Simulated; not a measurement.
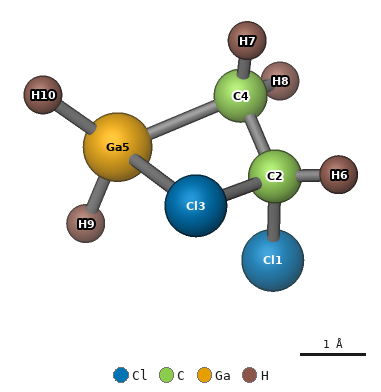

C₂H₅Cl₂Ga, before the relaxation. A ball-and-stick model, seen face on.

The start comes from GFN2-xTB.

Computed with RKS PBE0-D4/def2-TZVP.

Input
```yaml
crystal:
  periodic: [false, false, false]
  atoms:
    - {symbol: Cl, position_ang: [-1.284850, -0.490970, 1.605200]}
    - {symbol: C, position_ang: [-0.019710, -1.037620, 0.513470]}
    - {symbol: Cl, position_ang: [1.484580, -0.247410, 1.086330]}
    - {symbol: C, position_ang: [-0.303400, -0.444270, -0.843760]}
    - {symbol: Ga, position_ang: [0.194300, 1.429900, -0.161560]}
    - {symbol: H, position_ang: [0.103840, -2.118850, 0.608500]}
    - {symbol: H, position_ang: [0.414670, -0.845950, -1.571690]}
    - {symbol: H, position_ang: [-1.300950, -0.748770, -1.171130]}
    - {symbol: H, position_ang: [-0.615290, 2.294300, 0.842230]}
    - {symbol: H, position_ang: [1.326810, 2.209630, -0.907600]}
basis:
  gaussian: {orbitals: def2-TZVP}
hamiltonian: {xc: pbe0, dispersion: d4}
relax: {f_tol: 0.005, max_steps: 150}
```

Launched with:
```bash
dft run in.yaml --threads 4 --pin off --events-out ev --progress --plain --max-ram 10444MiB
```

### Where does the relaxation end?

The atom that moves furthest after the best rigid fit is Cl1 (0.50 Å). By element the largest moves are Cl 0.50 Å, H 0.29 Å, Ga 0.22 Å, C 0.16 Å. Among the contacts that change: Cl1–Ga5 3.000 → 3.626 Å, Cl3–Ga5 2.457 → 2.799 Å, C4–Ga5 2.056 → 2.009 Å, C2–Cl3 1.793 → 1.825 Å. Among the angles between lasting bonds that change: C2–C4–Ga5 90.8° → 104.9°, Ga5–C4–H8 125.0° → 115.9°, H9–Ga5–H10 114.1° → 122.3°. After 6 accepted moves (7 points after the start) the energy has fallen by 45.8 kJ/mol. The largest force component goes from 1.3 to 0.0026 eV/Å. The line search rejected the trial step at point 5 of the run, counted from 0.

History of the run:

| step | E − E(0), kJ/mol | largest force component, eV/Å | note |
| --- | --- | --- | --- |
| 0 | 0.00 | 1.2717 |  |
| 1 | -30.85 | 0.4865 |  |
| 2 | -42.76 | 0.3016 |  |
| 3 | -45.01 | 0.1777 |  |
| 4 | -45.70 | 0.0948 |  |
| 5 | -45.67 | 0.1453 | rejected |
| 6 | -45.74 | 0.0388 |  |
| 7 | -45.76 | 0.0026 |  |

Final geometry:

```xyz
10

Cl   -1.4060   -0.9728    1.6845
C    -0.0406   -1.0818    0.5683
Cl    1.4304   -0.3320    1.3451
C    -0.2869   -0.3498   -0.7191
Ga    0.2288    1.5541   -0.3386
H     0.2077   -2.1375    0.4854
H     0.3908   -0.7451   -1.4803
H    -1.3138   -0.5073   -1.0510
H    -0.5974    2.3899    0.6959
H     1.3870    2.1822   -1.1903
```

The end point in the same view:

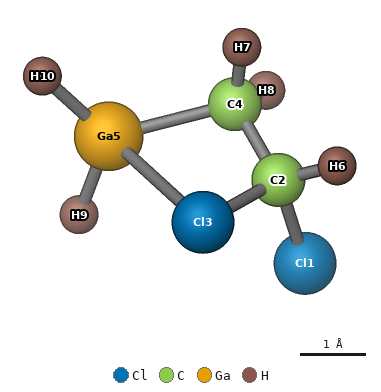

Run time: a run of the PBE0-D4/def2-TZVP relaxation behind this (10 atoms in its input) needed 57 s (wall time) on 4 threads of Arm Neoverse V1. The host was shared, so the time is rough. The program was a development build.
